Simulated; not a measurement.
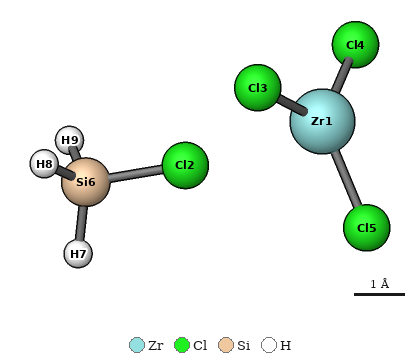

The input geometry (ball-and-stick view, seen at a tilt; atoms are numbered from 1 in the order of the input). Sticks mark near contacts. Bond lengths as drawn: Cl–Si 2.11 Å, Cl–Zr 2.34 to 2.35 Å and H–Si 1.50 Å.

## Molecular dynamics of ZrSiH$_{3}$Cl$_{4}$ (part 1 of 3)

- system: ZrSiH$_{3}$Cl$_{4}$, multiplicity 2
- method: UKS PBE/def2-SVP

It belongs to a series of runs on one base structure; here: dynamics from the highest image of the converged band. Figures and captions count atoms from 1; the log counts them from 0 in places.

What the program printed:
```
Engine: dft, aarch64-unknown-linux-gnu
Functional definition: PBE
  parameter kappa = 0.804
  parameter beta = 0.06672455060314922
  exchange = pbe_x(kappa = kappa, mu = beta*pi^2/3)
  correlation = pbe_c(beta = beta)
1428 factors; their error is unknown
mean field evaluation 1: about -59260.4963 eV, gradient 1.4e1 eV
mean field evaluation 2: about -59261.0901 eV, gradient 1.1e1 eV
mean field evaluation 4: about -59261.6174 eV, gradient 2.2e0 eV
mean field evaluation 8: about -59261.6479 eV, gradient 7.3e-2 eV
mean field evaluation 16: about -59261.5603 eV, gradient 2.1e-4 eV
mean field evaluation 32: about -59261.5045 eV, gradient 2.9e0 eV
mean field -59261.56025673 eV, -2177.8221705064 hartree, gradient 9.7e-6 eV, S^2 0.752922; 4 other end points of the search recorded, 0 dependent functions left out
the calculation of the forces begins
reference -59261.56033915 eV, -2177.8221735354 hartree; 49, 48 occupied and 87, 88 virtual orbitals, 1428 factors
md step     0: t =     0.00 fs  T =   300.0 K  F+E_penalty+E_count = -59261.56025673 eV  E_kin = 0.271446 eV  conserved = -59261.28881073 eV  (70 SCF iters)
these checks for a lower state are left out or cut short: starts, cluster_reference, orbital_swaps, neighbouring_geometries, increment
1428 factors; their error is unknown
mean field -59261.55775541 eV, -2177.8220785848 hartree, gradient 1.1e-5 eV, S^2 0.752928; 0 other end points of the search recorded, 0 dependent functions left out
the calculation of the forces begins
reference -59261.55783784 eV, -2177.8220816141 hartree; 49, 48 occupied and 87, 88 virtual orbitals, 1428 factors
md step     1: t =     0.50 fs  T =   297.3 K  F+E_penalty+E_count = -59261.55775541 eV  E_kin = 0.268966 eV  conserved = -59261.28878979 eV  (35 SCF iters)
[... from here on the SCF iterations and repeated set-up lines of each step are left out, up to the last step ...]
md step     2: t =     1.00 fs  T =   289.7 K  F+E_penalty+E_count = -59261.55082870 eV  E_kin = 0.262102 eV  conserved = -59261.28872687 eV  (35 SCF iters)
md step     3: t =     1.50 fs  T =   278.3 K  F+E_penalty+E_count = -59261.54047300 eV  E_kin = 0.251840 eV  conserved = -59261.28863320 eV  (35 SCF iters)
md step     4: t =     2.00 fs  T =   264.9 K  F+E_penalty+E_count = -59261.52817237 eV  E_kin = 0.239648 eV  conserved = -59261.28852422 eV  (35 SCF iters)
md step     5: t =     2.50 fs  T =   251.1 K  F+E_penalty+E_count = -59261.51565159 eV  E_kin = 0.227233 eV  conserved = -59261.28841834 eV  (36 SCF iters)
md step     6: t =     3.00 fs  T =   239.0 K  F+E_penalty+E_count = -59261.50458030 eV  E_kin = 0.216246 eV  conserved = -59261.28833468 eV  (30 SCF iters)
md step     7: t =     3.50 fs  T =   229.9 K  F+E_penalty+E_count = -59261.49627934 eV  E_kin = 0.207992 eV  conserved = -59261.28828760 eV  (29 SCF iters)
md step     8: t =     4.00 fs  T =   224.6 K  F+E_penalty+E_count = -59261.49149366 eV  E_kin = 0.203209 eV  conserved = -59261.28828430 eV  (29 SCF iters)
md step     9: t =     4.50 fs  T =   223.2 K  F+E_penalty+E_count = -59261.49027780 eV  E_kin = 0.201955 eV  conserved = -59261.28832321 eV  (28 SCF iters)
md step    10: t =     5.00 fs  T =   225.0 K  F+E_penalty+E_count = -59261.49201785 eV  E_kin = 0.203623 eV  conserved = -59261.28839504 eV  (30 SCF iters)
md step    11: t =     5.50 fs  T =   228.9 K  F+E_penalty+E_count = -59261.49557767 eV  E_kin = 0.207093 eV  conserved = -59261.28848487 eV  (30 SCF iters)
md step    12: t =     6.00 fs  T =   233.1 K  F+E_penalty+E_count = -59261.49953083 eV  E_kin = 0.210954 eV  conserved = -59261.28857636 eV  (36 SCF iters)
md step    13: t =     6.50 fs  T =   236.3 K  F+E_penalty+E_count = -59261.50242113 eV  E_kin = 0.213767 eV  conserved = -59261.28865395 eV  (36 SCF iters)
md step    14: t =     7.00 fs  T =   236.8 K  F+E_penalty+E_count = -59261.50300533 eV  E_kin = 0.214299 eV  conserved = -59261.28870625 eV  (35 SCF iters)
md step    15: t =     7.50 fs  T =   234.0 K  F+E_penalty+E_count = -59261.50043993 eV  E_kin = 0.211714 eV  conserved = -59261.28872642 eV  (35 SCF iters)
md step    16: t =     8.00 fs  T =   227.3 K  F+E_penalty+E_count = -59261.49439758 eV  E_kin = 0.205686 eV  conserved = -59261.28871165 eV  (36 SCF iters)
md step    17: t =     8.50 fs  T =   217.1 K  F+E_penalty+E_count = -59261.48511298 eV  E_kin = 0.196449 eV  conserved = -59261.28866423 eV  (36 SCF iters)
md step    18: t =     9.00 fs  T =   204.2 K  F+E_penalty+E_count = -59261.47335424 eV  E_kin = 0.184766 eV  conserved = -59261.28858867 eV  (36 SCF iters)
md step    19: t =     9.50 fs  T =   189.9 K  F+E_penalty+E_count = -59261.46033168 eV  E_kin = 0.171836 eV  conserved = -59261.28849552 eV  (36 SCF iters)
md step    20: t =    10.00 fs  T =   175.9 K  F+E_penalty+E_count = -59261.44753372 eV  E_kin = 0.159136 eV  conserved = -59261.28839811 eV  (28 SCF iters)
md step    21: t =    10.50 fs  T =   163.8 K  F+E_penalty+E_count = -59261.43650904 eV  E_kin = 0.148196 eV  conserved = -59261.28831280 eV  (28 SCF iters)
md step    22: t =    11.00 fs  T =   155.1 K  F+E_penalty+E_count = -59261.42861116 eV  E_kin = 0.140356 eV  conserved = -59261.28825512 eV  (28 SCF iters)
md step    23: t =    11.50 fs  T =   150.9 K  F+E_penalty+E_count = -59261.42475173 eV  E_kin = 0.136515 eV  conserved = -59261.28823715 eV  (29 SCF iters)
md step    24: t =    12.00 fs  T =   151.4 K  F+E_penalty+E_count = -59261.42521255 eV  E_kin = 0.136949 eV  conserved = -59261.28826402 eV  (28 SCF iters)
md step    25: t =    12.50 fs  T =   156.1 K  F+E_penalty+E_count = -59261.42956677 eV  E_kin = 0.141234 eV  conserved = -59261.28833233 eV  (29 SCF iters)
md step    26: t =    13.00 fs  T =   163.9 K  F+E_penalty+E_count = -59261.43673550 eV  E_kin = 0.148305 eV  conserved = -59261.28843056 eV  (30 SCF iters)
md step    27: t =    13.50 fs  T =   173.1 K  F+E_penalty+E_count = -59261.44517113 eV  E_kin = 0.156630 eV  conserved = -59261.28854073 eV  (30 SCF iters)
md step    28: t =    14.00 fs  T =   181.8 K  F+E_penalty+E_count = -59261.45313167 eV  E_kin = 0.164488 eV  conserved = -59261.28864410 eV  (37 SCF iters)
md step    29: t =    14.50 fs  T =   188.2 K  F+E_penalty+E_count = -59261.45898127 eV  E_kin = 0.170259 eV  conserved = -59261.28872260 eV  (37 SCF iters)
md step    30: t =    15.00 fs  T =   190.9 K  F+E_penalty+E_count = -59261.46146798 eV  E_kin = 0.172704 eV  conserved = -59261.28876416 eV  (37 SCF iters)
md step    31: t =    15.50 fs  T =   189.2 K  F+E_penalty+E_count = -59261.45992525 eV  E_kin = 0.171162 eV  conserved = -59261.28876286 eV  (37 SCF iters)
md step    32: t =    16.00 fs  T =   183.1 K  F+E_penalty+E_count = -59261.45437434 eV  E_kin = 0.165655 eV  conserved = -59261.28871918 eV  (37 SCF iters)
md step    33: t =    16.50 fs  T =   173.4 K  F+E_penalty+E_count = -59261.44551503 eV  E_kin = 0.156875 eV  conserved = -59261.28863956 eV  (37 SCF iters)
md step    34: t =    17.00 fs  T =   161.4 K  F+E_penalty+E_count = -59261.43460855 eV  E_kin = 0.146070 eV  conserved = -59261.28853810 eV  (30 SCF iters)
md step    35: t =    17.50 fs  T =   149.0 K  F+E_penalty+E_count = -59261.42325905 eV  E_kin = 0.134827 eV  conserved = -59261.28843254 eV  (30 SCF iters)
md step    36: t =    18.00 fs  T =   137.9 K  F+E_penalty+E_count = -59261.41313201 eV  E_kin = 0.124790 eV  conserved = -59261.28834183 eV  (30 SCF iters)
md step    37: t =    18.50 fs  T =   129.7 K  F+E_penalty+E_count = -59261.40565417 eV  E_kin = 0.117371 eV  conserved = -59261.28828316 eV  (29 SCF iters)
md step    38: t =    19.00 fs  T =   125.4 K  F+E_penalty+E_count = -59261.40175084 eV  E_kin = 0.113484 eV  conserved = -59261.28826674 eV  (29 SCF iters)
md step    39: t =    19.50 fs  T =   125.3 K  F+E_penalty+E_count = -59261.40168229 eV  E_kin = 0.113388 eV  conserved = -59261.28829466 eV  (29 SCF iters)
md step    40: t =    20.00 fs  T =   128.9 K  F+E_penalty+E_count = -59261.40501025 eV  E_kin = 0.116650 eV  conserved = -59261.28836010 eV  (28 SCF iters)
md step    41: t =    20.50 fs  T =   135.1 K  F+E_penalty+E_count = -59261.41070169 eV  E_kin = 0.122252 eV  conserved = -59261.28844968 eV  (29 SCF iters)
md step    42: t =    21.00 fs  T =   142.3 K  F+E_penalty+E_count = -59261.41733833 eV  E_kin = 0.128791 eV  conserved = -59261.28854697 eV  (73 SCF iters)
md step    43: t =    21.50 fs  T =   148.9 K  F+E_penalty+E_count = -59261.42337964 eV  E_kin = 0.134745 eV  conserved = -59261.28863468 eV  (30 SCF iters)
md step    44: t =    22.00 fs  T =   153.3 K  F+E_penalty+E_count = -59261.42742824 eV  E_kin = 0.138729 eV  conserved = -59261.28869950 eV  (37 SCF iters)
md step    45: t =    22.50 fs  T =   154.4 K  F+E_penalty+E_count = -59261.42844797 eV  E_kin = 0.139716 eV  conserved = -59261.28873226 eV  (37 SCF iters)
md step    46: t =    23.00 fs  T =   151.6 K  F+E_penalty+E_count = -59261.42591455 eV  E_kin = 0.137186 eV  conserved = -59261.28872852 eV  (36 SCF iters)
md step    47: t =    23.50 fs  T =   145.0 K  F+E_penalty+E_count = -59261.41988995 eV  E_kin = 0.131201 eV  conserved = -59261.28868908 eV  (37 SCF iters)
md step    48: t =    24.00 fs  T =   135.3 K  F+E_penalty+E_count = -59261.41101700 eV  E_kin = 0.122400 eV  conserved = -59261.28861743 eV  (37 SCF iters)
md step    49: t =    24.50 fs  T =   123.7 K  F+E_penalty+E_count = -59261.40044476 eV  E_kin = 0.111921 eV  conserved = -59261.28852348 eV  (28 SCF iters)
md step    50: t =    25.00 fs  T =   111.9 K  F+E_penalty+E_count = -59261.38967491 eV  E_kin = 0.101254 eV  conserved = -59261.28842058 eV  (29 SCF iters)
md step    51: t =    25.50 fs  T =   101.7 K  F+E_penalty+E_count = -59261.38034561 eV  E_kin = 0.092021 eV  conserved = -59261.28832501 eV  (28 SCF iters)
md step    52: t =    26.00 fs  T =    94.7 K  F+E_penalty+E_count = -59261.37397029 eV  E_kin = 0.085716 eV  conserved = -59261.28825422 eV  (29 SCF iters)
md step    53: t =    26.50 fs  T =    92.2 K  F+E_penalty+E_count = -59261.37166896 eV  E_kin = 0.083447 eV  conserved = -59261.28822191 eV  (29 SCF iters)
md step    54: t =    27.00 fs  T =    94.7 K  F+E_penalty+E_count = -59261.37395084 eV  E_kin = 0.085715 eV  conserved = -59261.28823543 eV  (28 SCF iters)
md step    55: t =    27.50 fs  T =   102.0 K  F+E_penalty+E_count = -59261.38059965 eV  E_kin = 0.092306 eV  conserved = -59261.28829374 eV  (29 SCF iters)
md step    56: t =    28.00 fs  T =   113.1 K  F+E_penalty+E_count = -59261.39069554 eV  E_kin = 0.102309 eV  conserved = -59261.28838619 eV  (30 SCF iters)
md step    57: t =    28.50 fs  T =   126.3 K  F+E_penalty+E_count = -59261.40277815 eV  E_kin = 0.114282 eV  conserved = -59261.28849603 eV  (30 SCF iters)
md step    58: t =    29.00 fs  T =   139.8 K  F+E_penalty+E_count = -59261.41511160 eV  E_kin = 0.126508 eV  conserved = -59261.28860359 eV  (32 SCF iters)
md step    59: t =    29.50 fs  T =   151.7 K  F+E_penalty+E_count = -59261.42599577 eV  E_kin = 0.137306 eV  conserved = -59261.28868989 eV  (37 SCF iters)
md step    60: t =    30.00 fs  T =   160.6 K  F+E_penalty+E_count = -59261.43406127 eV  E_kin = 0.145322 eV  conserved = -59261.28873954 eV  (38 SCF iters)
md step    61: t =    30.50 fs  T =   165.5 K  F+E_penalty+E_count = -59261.43850278 eV  E_kin = 0.149756 eV  conserved = -59261.28874714 eV  (38 SCF iters)
md step    62: t =    31.00 fs  T =   166.3 K  F+E_penalty+E_count = -59261.43920037 eV  E_kin = 0.150489 eV  conserved = -59261.28871108 eV  (38 SCF iters)
md step    63: t =    31.50 fs  T =   163.7 K  F+E_penalty+E_count = -59261.43673499 eV  E_kin = 0.148098 eV  conserved = -59261.28863683 eV  (38 SCF iters)
md step    64: t =    32.00 fs  T =   158.9 K  F+E_penalty+E_count = -59261.43228467 eV  E_kin = 0.143747 eV  conserved = -59261.28853808 eV  (37 SCF iters)
md step    65: t =    32.50 fs  T =   153.6 K  F+E_penalty+E_count = -59261.42741138 eV  E_kin = 0.138978 eV  conserved = -59261.28843311 eV  (32 SCF iters)
md step    66: t =    33.00 fs  T =   149.7 K  F+E_penalty+E_count = -59261.42377439 eV  E_kin = 0.135433 eV  conserved = -59261.28834141 eV  (32 SCF iters)
md step    67: t =    33.50 fs  T =   148.7 K  F+E_penalty+E_count = -59261.42281837 eV  E_kin = 0.134537 eV  conserved = -59261.28828116 eV  (30 SCF iters)
md step    68: t =    34.00 fs  T =   151.7 K  F+E_penalty+E_count = -59261.42549391 eV  E_kin = 0.137230 eV  conserved = -59261.28826387 eV  (30 SCF iters)
md step    69: t =    34.50 fs  T =   158.9 K  F+E_penalty+E_count = -59261.43207565 eV  E_kin = 0.143783 eV  conserved = -59261.28829230 eV  (30 SCF iters)
md step    70: t =    35.00 fs  T =   169.9 K  F+E_penalty+E_count = -59261.44211634 eV  E_kin = 0.153756 eV  conserved = -59261.28836029 eV  (31 SCF iters)
md step    71: t =    35.50 fs  T =   183.6 K  F+E_penalty+E_count = -59261.45454301 eV  E_kin = 0.166089 eV  conserved = -59261.28845411 eV  (31 SCF iters)
md step    72: t =    36.00 fs  T =   198.2 K  F+E_penalty+E_count = -59261.46786806 eV  E_kin = 0.179311 eV  conserved = -59261.28855702 eV  (32 SCF iters)
md step    73: t =    36.50 fs  T =   212.0 K  F+E_penalty+E_count = -59261.48045706 eV  E_kin = 0.191806 eV  conserved = -59261.28865133 eV  (37 SCF iters)
md step    74: t =    37.00 fs  T =   223.3 K  F+E_penalty+E_count = -59261.49080101 eV  E_kin = 0.202078 eV  conserved = -59261.28872334 eV  (38 SCF iters)
md step    75: t =    37.50 fs  T =   231.0 K  F+E_penalty+E_count = -59261.49773999 eV  E_kin = 0.208976 eV  conserved = -59261.28876375 eV  (38 SCF iters)
md step    76: t =    38.00 fs  T =   234.1 K  F+E_penalty+E_count = -59261.50061666 eV  E_kin = 0.211849 eV  conserved = -59261.28876815 eV  (38 SCF iters)
md step    77: t =    38.50 fs  T =   232.8 K  F+E_penalty+E_count = -59261.49935174 eV  E_kin = 0.210615 eV  conserved = -59261.28873707 eV  (38 SCF iters)
md step    78: t =    39.00 fs  T =   227.4 K  F+E_penalty+E_count = -59261.49444179 eV  E_kin = 0.205768 eV  conserved = -59261.28867384 eV  (37 SCF iters)
md step    79: t =    39.50 fs  T =   219.2 K  F+E_penalty+E_count = -59261.48689137 eV  E_kin = 0.198304 eV  conserved = -59261.28858743 eV  (37 SCF iters)
md step    80: t =    40.00 fs  T =   209.5 K  F+E_penalty+E_count = -59261.47807444 eV  E_kin = 0.189585 eV  conserved = -59261.28848985 eV  (38 SCF iters)
md step    81: t =    40.50 fs  T =   200.2 K  F+E_penalty+E_count = -59261.46953988 eV  E_kin = 0.181144 eV  conserved = -59261.28839579 eV  (32 SCF iters)
md step    82: t =    41.00 fs  T =   192.8 K  F+E_penalty+E_count = -59261.46277488 eV  E_kin = 0.174453 eV  conserved = -59261.28832139 eV  (32 SCF iters)
md step    83: t =    41.50 fs  T =   188.6 K  F+E_penalty+E_count = -59261.45895605 eV  E_kin = 0.170676 eV  conserved = -59261.28827993 eV  (30 SCF iters)
md step    84: t =    42.00 fs  T =   188.4 K  F+E_penalty+E_count = -59261.45873809 eV  E_kin = 0.170458 eV  conserved = -59261.28827964 eV  (29 SCF iters)
md step    85: t =    42.50 fs  T =   192.1 K  F+E_penalty+E_count = -59261.46212534 eV  E_kin = 0.173804 eV  conserved = -59261.28832118 eV  (31 SCF iters)
md step    86: t =    43.00 fs  T =   199.0 K  F+E_penalty+E_count = -59261.46846301 eV  E_kin = 0.180066 eV  conserved = -59261.28839736 eV  (69 SCF iters)
md step    87: t =    43.50 fs  T =   207.8 K  F+E_penalty+E_count = -59261.47655402 eV  E_kin = 0.188060 eV  conserved = -59261.28849353 eV  (32 SCF iters)
md step    88: t =    44.00 fs  T =   216.9 K  F+E_penalty+E_count = -59261.48488187 eV  E_kin = 0.196289 eV  conserved = -59261.28859247 eV  (38 SCF iters)
md step    89: t =    44.50 fs  T =   224.6 K  F+E_penalty+E_count = -59261.49188587 eV  E_kin = 0.203210 eV  conserved = -59261.28867585 eV  (37 SCF iters)
md step    90: t =    45.00 fs  T =   229.3 K  F+E_penalty+E_count = -59261.49624264 eV  E_kin = 0.207512 eV  conserved = -59261.28873031 eV  (37 SCF iters)
md step    91: t =    45.50 fs  T =   230.3 K  F+E_penalty+E_count = -59261.49709280 eV  E_kin = 0.208347 eV  conserved = -59261.28874536 eV  (37 SCF iters)
md step    92: t =    46.00 fs  T =   227.1 K  F+E_penalty+E_count = -59261.49419521 eV  E_kin = 0.205475 eV  conserved = -59261.28871981 eV  (37 SCF iters)
md step    93: t =    46.50 fs  T =   220.3 K  F+E_penalty+E_count = -59261.48796769 eV  E_kin = 0.199312 eV  conserved = -59261.28865577 eV  (37 SCF iters)
md step    94: t =    47.00 fs  T =   210.9 K  F+E_penalty+E_count = -59261.47943069 eV  E_kin = 0.190866 eV  conserved = -59261.28856447 eV  (37 SCF iters)
md step    95: t =    47.50 fs  T =   200.7 K  F+E_penalty+E_count = -59261.47003688 eV  E_kin = 0.181576 eV  conserved = -59261.28846116 eV  (37 SCF iters)
md step    96: t =    48.00 fs  T =   191.3 K  F+E_penalty+E_count = -59261.46142279 eV  E_kin = 0.173058 eV  conserved = -59261.28836432 eV  (31 SCF iters)
```

A run of the PBE/def2-SVP dynamics calculation behind this (9 atoms in its input) took 12 min (wall time) on 4 threads of Intel Xeon Platinum 8259CL (Skylake/Cascade Lake), with a peak memory of 0.43 GiB. The command was `dft run input.yaml --threads 4 --pin off --max-ram 5120MiB --backend cpu --events-out ev --progress --plain --runs-dir out`. The host was shared, so the time is rough. The program was a development build.
